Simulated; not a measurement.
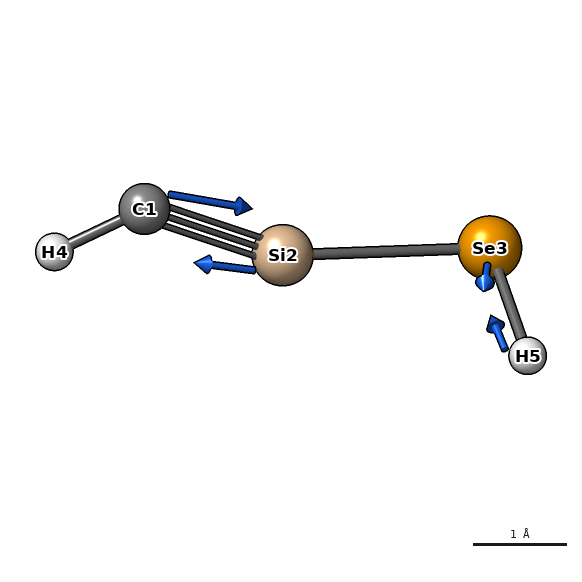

Arrows show the forces on the atoms, 0.3 Å of arrow for 1 eV/Å; forces under a tenth of the largest aren't drawn. Level of theory: RHF-CCSD(T) (frozen core)/def2-TZVPP.

### On which atom is the force largest, and how large is it?

On C1: 3.33 eV/Å.

### Along which bond is the force strongest?

C1–Si2, now 1.797 Å: the forces pull its atoms together, so a first step downhill shortens it.

List the force components in the frame of the picture (x right, y up, z towards the viewer), in eV/Å.

| atom | Fx | Fy | Fz |
| --- | --- | --- | --- |
| C1 | 3.03 | −0.53 | −1.26 |
| Si2 | −2.22 | 0.28 | 0.98 |
| Se3 | −0.14 | −0.99 | 1.37 |
| H4 | −0.15 | −0.05 | −0.07 |
| H5 | −0.53 | 1.28 | −1.01 |

Cost: the CCSD(T)/def2-TZVPP run behind this (5 atoms in its input) took 63 s on 4 threads (processor not recorded). The program was a development build.
